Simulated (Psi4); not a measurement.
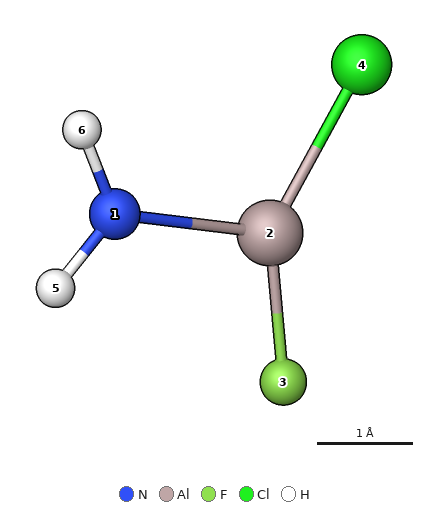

The input geometry (ball-and-stick view, seen at a tilt; atoms are numbered from 1 in the order of the input). Sticks mark near contacts. Bond lengths as drawn: Al–Cl 2.04 Å, Al–F 1.62 Å, Al–N 1.97 Å and H–N 1.03 Å.

Run report: AlNH2ClF, single-point calculation

- system: AlNH2ClF, SMILES [NH2][Al]([F])[Cl]
- method: B3LYP/6-31G*, RKS (Psi4 1.11)

The geometry was optimised with B3LYP/6-31G*.

**Input file (job.inp)**
```
memory 1600 mb

molecule {
  0 1
  N
  Al 1 R2
  F 2 R3 1 A3
  Cl 2 R4 3 A4 1 D4
  H 1 R5 2 A5 3 D5
  H 1 R6 5 A6 2 D6

  R2 = 1.968526
  R3 = 1.622692
  A3 = 107.59385
  R4 = 2.036183
  A4 = 140.0917
  D4 = -179.99929
  R5 = 1.030197
  A5 = 123.92724
  D5 = -0.0072
  R6 = 1.029465
  A6 = 110.99058
  D6 = 179.99962
  units angstrom
}

set {
  basis     6-31G*
  reference rks
}

result, w = energy("b3lyp", return_wfn=True)
```

Machine: 1 thread of Intel Xeon (Granite Rapids), 64 GiB of memory available, shared host.

Run as:
```bash
psi4 -i job.inp -o job.out -n 1
```

**What the program printed**
```
Psi4 1.11 release

   => Loading Basis Set <=

    Name: 6-31G*
    Role: ORBITAL
    Keyword: BASIS

         ---------------------------------------------------------
                                   SCF
                              RKS Reference
                        1 Threads,   1525 MiB Core
         ---------------------------------------------------------

  ==> Geometry <==

    Molecular point group: c1
    Full point group: C1

    Geometry (in Angstrom), charge = 0, multiplicity = 1:

       Center              X                  Y                   Z               Mass
    ------------   -----------------  -----------------  -----------------  -----------------
         N           -0.000005920149    -0.376125165437    -2.006109858825    14.003074004430
         AL          -0.000005920149    -0.376125165437    -0.037583858825    26.981538530000
         F           -0.000005920149    -1.922912693239     0.452903318071    18.998403162730
         CL           0.000010267744     1.507576214217     0.735533416573    34.968852682000
         H            0.000101497551    -1.230928053399    -2.581103658792     1.007825032230
         H           -0.000105409771     0.466315393032    -2.597795655320     1.007825032230

  Running in c1 symmetry.

  Rotational constants: A =      0.21816  B =      0.09760  C =      0.06743 [cm^-1]
  Rotational constants: A =   6540.27705  B =   2925.97174  C =   2021.56802 [MHz]
  Nuclear repulsion =  194.029945472489032

  Charge       = 0
  Multiplicity = 1
  Electrons    = 48
  Nalpha       = 24
  Nbeta        = 24

  ==> Algorithm <==

  SCF Algorithm Type is DF.
  DIIS enabled.
  MOM disabled.
  Fractional occupation disabled.
  Guess Type is SAD.
  Energy threshold   = 1.00e-06
  Density threshold  = 1.00e-06
  Integral threshold = 1.00e-12

  ==> Primary Basis <==

  Basis Set: 6-31G*
    Blend: 6-31G*
    Number of shells: 32
    Number of basis functions: 72
    Number of Cartesian functions: 72
    Spherical Harmonics?: false
    Max angular momentum: 2

  ==> DFT Potential <==

   => LibXC <=

    Version 7.1.2

   => Composite Functional: B3LYP <=

    B3LYP Hyb-GGA Exchange-Correlation Functional

    Deriv               =              1
    GGA                 =           TRUE
    Meta                =          FALSE

    Exchange Hybrid     =           TRUE
    MP2 Hybrid          =          FALSE

   => Exchange Functionals <=

    0.0800   Slater exchange
    0.7200         Becke 88

   => Exact (HF) Exchange <=

    0.2000               HF

   => Correlation Functionals <=

    0.1900   Vosko, Wilk & Nusair (VWN5_RPA)
    0.8100   Lee, Yang & Parr

   => LibXC Density Thresholds  <==

    XC_HYB_GGA_XC_B3LYP:  1.00E-15

   => Molecular Quadrature <=

    Radial Scheme          =       TREUTLER
    Pruning Scheme         =           NONE
    Nuclear Scheme         =       TREUTLER

    Blocking Scheme        =         OCTREE
    BS radius alpha        =              1
    Pruning alpha          =              1
    Radial Points          =             75
    Spherical Points       =            302
    Total Points           =         130344
    Total Blocks           =           1072
    Max Points             =            256
    Max Functions          =             70
    Weights Tolerance      =       1.00E-15

   => Loading Basis Set <=

    Name: (6-31G* AUX)
    Role: JKFIT
    Keyword: DF_BASIS_SCF

  ==> Integral Setup <==

  DFHelper Memory: AOs need 0.021 GiB; user supplied 0.910 GiB.
  SCF_SUBTYPE=INCORE selected. In-core MEM_DF algorithm will be used.
  Using in-core AOs.

  ==> MemDFJK: Density-Fitted J/K Matrices <==

    J tasked:                   Yes
    K tasked:                   Yes
    wK tasked:                   No
    Memory [MiB]:               931
    Algorithm:                 Core
    Schwarz Cutoff:           1E-12
    Mask sparsity (%):       2.5849
    Fitting Condition:        1E-10

   => Auxiliary Basis Set <=

  Basis Set: (6-31G* AUX)
    Blend: CC-PVDZ-JKFIT
    Number of shells: 138
    Number of basis functions: 472
    Number of Cartesian functions: 472
    Spherical Harmonics?: false
    Max angular momentum: 3

  Cached 100.0% of DFT collocation blocks in 0.208 [GiB].

  Minimum eigenvalue in the overlap matrix is 5.6522139648E-03.
  Reciprocal condition number of the overlap matrix is 9.9524532698E-04.
    Using symmetric orthogonalization.

  ==> Pre-Iterations <==

  SCF Guess: Superposition of Atomic Densities via on-the-fly atomic UHF (no occupation information).

   -------------------------
    Irrep   Nso     Nmo
   -------------------------
     A         72      72
   -------------------------
    Total      72      72
   -------------------------

  ==> Iterations <==

                           Total Energy        Delta E     RMS |[F,P]|

   @DF-RKS iter SAD:  -857.87015524896071   -8.57870e+02   0.00000e+00
   @DF-RKS iter   1:  -858.22886672521759   -3.58711e-01   1.27168e-02 ADIIS/DIIS
   @DF-RKS iter   2:  -857.04919930413257    1.17967e+00   2.20243e-02 ADIIS/DIIS
   @DF-RKS iter   3:  -858.55175102982696   -1.50255e+00   3.38501e-03 ADIIS/DIIS
   @DF-RKS iter   4:  -858.57561605523119   -2.38650e-02   1.97385e-03 ADIIS/DIIS
   @DF-RKS iter   5:  -858.58181258602315   -6.19653e-03   4.76979e-04 ADIIS/DIIS
   @DF-RKS iter   6:  -858.58227474198350   -4.62156e-04   8.83921e-05 DIIS
   @DF-RKS iter   7:  -858.58229235810688   -1.76161e-05   2.80775e-05 DIIS
   @DF-RKS iter   8:  -858.58229473573977   -2.37763e-06   4.55346e-06 DIIS
   @DF-RKS iter   9:  -858.58229479424142   -5.85017e-08   8.12624e-07 DIIS
  Energy and wave function converged.

  ==> Post-Iterations <==

   Electrons on quadrature grid:
      Ntotal   =   47.9999295498 ; deviation = -7.045e-05

    Orbital Energies [Eh]
    ---------------------

    Doubly Occupied:

       1A   -101.550945     2A    -56.107633     3A    -24.679301
       4A    -14.307842     5A     -9.470385     6A     -7.230619
       7A     -7.226231     8A     -7.225787     9A     -4.190904
      10A     -2.747374    11A     -2.743325    12A     -2.741564
      13A     -1.156327    14A     -0.835554    15A     -0.796038
      16A     -0.477575    17A     -0.456889    18A     -0.419968
      19A     -0.418238    20A     -0.417210    21A     -0.365582
      22A     -0.353887    23A     -0.342712    24A     -0.232521

    Virtual:

      25A     -0.049186    26A     -0.006585    27A      0.051232
      28A      0.080890    29A      0.134281    30A      0.156869
      31A      0.165277    32A      0.168524    33A      0.231322
      34A      0.299909    35A      0.369948    36A      0.437037
      37A      0.475515    38A      0.480354    39A      0.490405
      40A      0.534908    41A      0.615465    42A      0.629942
      43A      0.723964    44A      0.778884    45A      0.820458
      46A      0.859249    47A      0.861203    48A      0.879382
      49A      0.919798    50A      0.957969    51A      0.965137
      52A      1.080988    53A      1.130600    54A      1.266881
      55A      1.272937    56A      1.283335    57A      1.338982
      58A      1.660643    59A      1.712464    60A      1.792124
      61A      1.847224    62A      1.870655    63A      2.006338
      64A      2.011196    65A      2.073084    66A      2.160010
      67A      2.224030    68A      2.416879    69A      2.627515
      70A      3.676270    71A      4.224173    72A      4.322893

    Final Occupation by Irrep:
              A
    DOCC [    24 ]
    NA   [    24 ]
    NB   [    24 ]

  @DF-RKS Final Energy:  -858.58229479424142

   => Energetics <=

    Nuclear Repulsion Energy =            194.0299454724890325
    One-Electron Energy =               -1574.7683085750079499
    Two-Electron Energy =                 574.6845843301873629
    DFT Exchange-Correlation Energy =     -52.5285160219098728
    Empirical Dispersion Energy =           0.0000000000000000
    VV10 Nonlocal Energy =                  0.0000000000000000
    Total Energy =                       -858.5822947942414203

Computation Completed

Properties will be evaluated at   0.000000,   0.000000,   0.000000 [a0]

Properties computed using the SCF density matrix

 Multipole Moments:

 ------------------------------------------------------------------------------------
     Multipole            Electronic (a.u.)      Nuclear  (a.u.)        Total (a.u.)
 ------------------------------------------------------------------------------------

 L = 1.  Multiply by 2.5417464519 to convert [e a0] to [Debye]
 Dipole X            :         -0.0000002           -0.0000020           -0.0000022
 Dipole Y            :          0.0067240            0.0670200            0.0737439
 Dipole Z            :          5.7006991           -5.9149572           -0.2142581
 Magnitude           :                                                    0.2265936

 ------------------------------------------------------------------------------------

	total time  =          4 seconds =       0.07 minutes

    Psi4 run time: 0:00:03.23
```

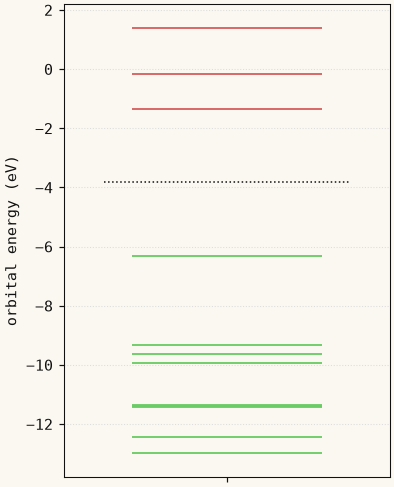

Orbital energies near the frontier; the dotted line parts filled from empty levels, and levels within 0.02 eV of each other stand side by side. Highest filled −6.33 eV, lowest empty −1.34 eV, 4.99 eV apart.

**Key numbers**

- outcome: converged
- total energy: −858.582295 hartree
- basis functions: 72
- HOMO: −6.33 eV
- LUMO: −1.34 eV
- dipole moment: 0.58 D
- wall time: 4.5 s
- peak memory: 0.43 GiB
